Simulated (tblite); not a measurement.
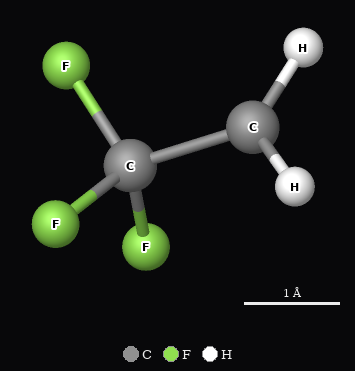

Fig. 1: The input geometry (ball-and-stick view, seen at a tilt). Bond lengths as drawn: C–C 1.48 Å, C–F 1.34 to 1.35 Å and C–H 1.08 Å.

C2H2F3: geometry relaxation

C2H2F3, multiplicity 2, SMILES [CH2]C(F)(F)F, computed with GFN2-xTB, U-SCC, ALPB solvent nitromethane (tblite 0.8.0).

The geometry comes from this level: PBE0-D4/def2-TZVP.

Input (script.py)
```python
"""GFN2-xTB geometry optimisation with ASE"""
import json
import numpy as np
from ase.io import read
from tblite.ase import TBLite
from ase.units import kcal, mol as mol_
from ase.units import Debye
from ase.optimize import MDMin

molecule = read("input.xyz")
start = molecule.get_positions()

molecule.calc = TBLite(
    method="GFN2-xTB",
    charge=0,
    multiplicity=2,
    mixer_damping=0.05,
    spin_polarization=0.5,
    solvation=("alpb", "nitromethane"),
    verbosity=0,
)
opt = MDMin(molecule, trajectory="opt.traj", logfile="-")
done = opt.run(fmax=0.05, steps=300)
print("converged:", done, "after", opt.nsteps, "steps")
print(f"Potential energy: {molecule.get_potential_energy() / (kcal / mol_):.6f} kcal/mol")
print(f"Dipole: {np.linalg.norm(molecule.get_dipole_moment()) / Debye:.4f} D")
print("Charges:", np.round(molecule.get_charges(), 4))
print("Final positions (angstrom):")
for a in molecule:
    print(f"{a.symbol:<2} {a.x:12.6f} {a.y:12.6f} {a.z:12.6f}")
print(f"largest displacement {np.linalg.norm(molecule.positions - start, axis=1).max():.4f} angstrom")
json.dump(dict(energy=molecule.get_potential_energy(), forces=molecule.get_forces().tolist(), dipole=molecule.get_dipole_moment().tolist(), charges=molecule.get_charges().tolist(),
               symbols=molecule.get_chemical_symbols(), start=start.tolist(), final=molecule.positions.tolist(), success=bool(done)), open("results.json", "w"))
```

File input.xyz
```
7

C     -0.264300     0.823800     0.273900
C      0.195600    -0.510000    -0.157200
F     -0.758400    -1.177200    -0.836600
F      0.534300    -1.279100     0.886000
F      1.259800    -0.430000    -0.967200
H     -0.791300     0.918400     1.211200
H     -0.175800     1.654100    -0.410200
```

Machine: 1 thread of Intel Xeon @ 2.50GHz (Skylake/Cascade Lake), 192 GiB of memory available, shared host.

Command:
```bash
python script.py
```

Output
```
Step     Time          Energy          fmax
MDMin:    0 18:16:53     -528.506094        0.833057
MDMin:    1 18:16:53     -528.519585        0.163867
MDMin:    2 18:16:53     -528.521252        0.175401
MDMin:    3 18:16:53     -528.521787        0.138939
MDMin:    4 18:16:53     -528.522083        0.054658
MDMin:    5 18:16:53     -528.522193        0.061059
MDMin:    6 18:16:53     -528.522242        0.083167
MDMin:    7 18:16:53     -528.522281        0.096053
MDMin:    8 18:16:53     -528.522392        0.059596
MDMin:    9 18:16:53     -528.522455        0.035441
converged: True after 9 steps
Potential energy: -12188.017451 kcal/mol
Dipole: 3.3739 D
Charges: [-0.1159  0.496  -0.2188 -0.209  -0.2091  0.1284  0.1284]
Final positions (angstrom):
C     -0.277489     0.832260     0.272783
C      0.193616    -0.492524    -0.149915
F     -0.753055    -1.190069    -0.840530
F      0.537152    -1.288091     0.879072
F      1.260398    -0.441396    -0.968361
H     -0.787173     0.923217     1.211506
H     -0.173550     1.656603    -0.404656
largest displacement 0.0190 angstrom
```

Trajectory as extended XYZ (Å, eV, eV/Å), 10 frames, from step=0 to step=9
```
7
Properties=species:S:1:pos:R:3:forces:R:3 step=0 energy=-528.50609
C    -0.2643    0.8238    0.2739   -0.2268   0.3077   0.0535
C     0.1956   -0.5100   -0.1572   -0.0851   0.7650   0.3185
F    -0.7584   -1.1772   -0.8366   -0.1028  -0.3296  -0.1920
F     0.5343   -1.2791    0.8860    0.0945  -0.2891   0.0089
F     1.2598   -0.4300   -0.9672    0.1551  -0.2183  -0.1447
H    -0.7913    0.9184    1.2112    0.1551  -0.0313  -0.2136
H    -0.1758    1.6541   -0.4102    0.0100  -0.2044   0.1693
7
Properties=species:S:1:pos:R:3:forces:R:3 step=1 energy=-528.51959
C    -0.2688    0.8299    0.2750   -0.0873   0.0572  -0.0069
C     0.1939   -0.4947   -0.1508    0.0630   0.0217   0.0355
F    -0.7605   -1.1838   -0.8404    0.1219  -0.0381   0.0295
F     0.5362   -1.2849    0.8862   -0.0126  -0.0092  -0.1631
F     1.2629   -0.4344   -0.9701   -0.1008  -0.1118   0.0625
H    -0.7882    0.9178    1.2069   -0.0037   0.0263   0.0512
H    -0.1756    1.6500   -0.4068    0.0194   0.0538  -0.0087
7
Properties=species:S:1:pos:R:3:forces:R:3 step=2 energy=-528.52125
C    -0.2729    0.8326    0.2747   -0.0304  -0.0155  -0.0185
C     0.1968   -0.4937   -0.1492   -0.1280   0.1198   0.0032
F    -0.7548   -1.1856   -0.8391   -0.0029  -0.0508  -0.0249
F     0.5356   -1.2853    0.8786    0.0483  -0.0997   0.0778
F     1.2582   -0.4395   -0.9672    0.1070  -0.0284  -0.0745
H    -0.7884    0.9190    1.2093   -0.0014   0.0323   0.0294
H    -0.1747    1.6525   -0.4072    0.0075   0.0422   0.0075
7
Properties=species:S:1:pos:R:3:forces:R:3 step=3 energy=-528.52179
C    -0.2737    0.8322    0.2742   -0.0602   0.0677   0.0084
C     0.1935   -0.4906   -0.1491    0.0711  -0.1169  -0.0244
F    -0.7549   -1.1869   -0.8397    0.0271  -0.0138   0.0037
F     0.5369   -1.2879    0.8807   -0.0107   0.0256  -0.0536
F     1.2611   -0.4403   -0.9692   -0.0449  -0.0144   0.0354
H    -0.7884    0.9198    1.2101    0.0112   0.0288   0.0083
H    -0.1745    1.6536   -0.4070    0.0064   0.0229   0.0220
7
Properties=species:S:1:pos:R:3:forces:R:3 step=4 energy=-528.52208
C    -0.2749    0.8335    0.2743   -0.0120  -0.0467  -0.0257
C     0.1949   -0.4929   -0.1496   -0.0301   0.0414   0.0069
F    -0.7544   -1.1872   -0.8397    0.0114  -0.0291  -0.0093
F     0.5367   -1.2874    0.8796    0.0111  -0.0193   0.0000
F     1.2602   -0.4406   -0.9685    0.0134  -0.0153  -0.0063
H    -0.7882    0.9204    1.2102   -0.0006   0.0304   0.0262
H    -0.1744    1.6541   -0.4066    0.0068   0.0387   0.0082
7
Properties=species:S:1:pos:R:3:forces:R:3 step=5 energy=-528.52219
C    -0.2752    0.8324    0.2737   -0.0436   0.0426   0.0033
C     0.1941   -0.4919   -0.1494    0.0155  -0.0425  -0.0131
F    -0.7541   -1.1879   -0.8399    0.0129  -0.0216  -0.0053
F     0.5369   -1.2879    0.8796    0.0006   0.0016  -0.0147
F     1.2605   -0.4409   -0.9686   -0.0082  -0.0079   0.0082
H    -0.7882    0.9212    1.2109    0.0176   0.0214  -0.0062
H    -0.1742    1.6550   -0.4064    0.0052   0.0063   0.0278
7
Properties=species:S:1:pos:R:3:forces:R:3 step=6 energy=-528.52224
C    -0.2767    0.8338    0.2738    0.0071  -0.0764  -0.0321
C     0.1946   -0.4933   -0.1499   -0.0397   0.0553   0.0095
F    -0.7536   -1.1886   -0.8401    0.0086  -0.0239  -0.0080
F     0.5370   -1.2878    0.8791    0.0078  -0.0129   0.0063
F     1.2602   -0.4412   -0.9683    0.0127  -0.0058  -0.0067
H    -0.7876    0.9219    1.2107   -0.0043   0.0250   0.0307
H    -0.1740    1.6552   -0.4054    0.0077   0.0387   0.0005
7
Properties=species:S:1:pos:R:3:forces:R:3 step=7 energy=-528.52228
C    -0.2764    0.8317    0.2729   -0.0518   0.0791   0.0172
C     0.1935   -0.4918   -0.1496    0.0300  -0.0707  -0.0202
F    -0.7534   -1.1893   -0.8403    0.0095  -0.0176  -0.0048
F     0.5372   -1.2882    0.8793   -0.0047   0.0106  -0.0141
F     1.2606   -0.4414   -0.9685   -0.0142   0.0001   0.0109
H    -0.7877    0.9226    1.2115    0.0261   0.0118  -0.0228
H    -0.1738    1.6563   -0.4054    0.0051  -0.0134   0.0339
7
Properties=species:S:1:pos:R:3:forces:R:3 step=8 energy=-528.52239
C    -0.2775    0.8334    0.2733    0.0023  -0.0544  -0.0242
C     0.1942   -0.4932   -0.1500   -0.0279   0.0358   0.0053
F    -0.7532   -1.1897   -0.8404    0.0072  -0.0208  -0.0071
F     0.5371   -1.2880    0.8790    0.0038  -0.0062   0.0043
F     1.2603   -0.4414   -0.9683    0.0068  -0.0014  -0.0037
H    -0.7872    0.9228    1.2110   -0.0002   0.0189   0.0227
H    -0.1737    1.6560   -0.4047    0.0080   0.0280   0.0026
7
Properties=species:S:1:pos:R:3:forces:R:3 step=9 energy=-528.52246
C    -0.2775    0.8323    0.2728   -0.0272   0.0228   0.0008
C     0.1936   -0.4925   -0.1499    0.0056  -0.0247  -0.0091
F    -0.7530   -1.1901   -0.8405    0.0075  -0.0177  -0.0056
F     0.5372   -1.2881    0.8791   -0.0020   0.0046  -0.0052
F     1.2604   -0.4414   -0.9684   -0.0056   0.0012   0.0043
H    -0.7872    0.9232    1.2115    0.0151   0.0120  -0.0044
H    -0.1736    1.6566   -0.4047    0.0066   0.0019   0.0191
```

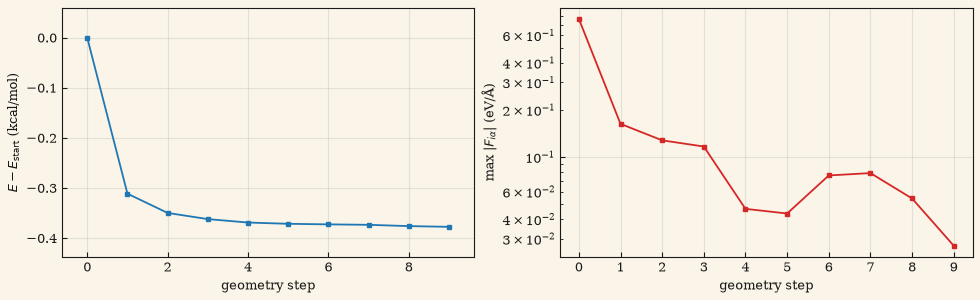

Fig. 2: Progress of the relaxation, step by step (steps are counted from 0).

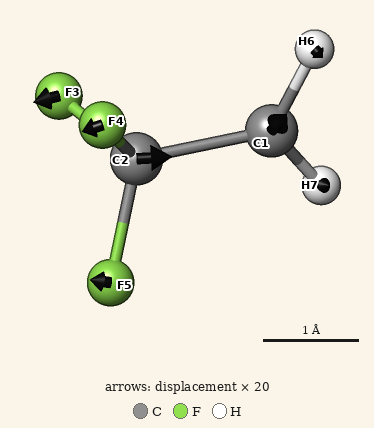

Fig. 3: The starting structure with the displacements as black arrows, magnified 20 times (ball-and-stick view, seen at a tilt). The two geometries are laid on each other by the best rigid fit. C2 moves most after the best rigid fit: 0.019 Å. By element the largest moves are C 0.019 Å, F 0.014 Å, H 0.006 Å. Among the contacts that change: C2–F3 1.348 → 1.364 Å, C1–H6 1.079 → 1.072 Å, C1–C2 1.475 → 1.468 Å, C2–F4 1.340 → 1.345 Å. Over 9 geometry steps the energy falls by 0.38 kcal/mol. The largest force component goes from 0.77 to 0.027 eV/Å. (Atoms are counted from 1 in the order of the input.)

Key numbers

| quantity | value |
| --- | --- |
| outcome | converged |
| total energy | −19.422842 hartree |
| largest force | 0.035 eV/Å |
| dipole moment | 3.37 D |
| wall time | 0.91 s |
| peak memory | 0.11 GiB |

Remarks

Settings chosen away from the usual ones: damping; solvent; solvent_model; spinpol.
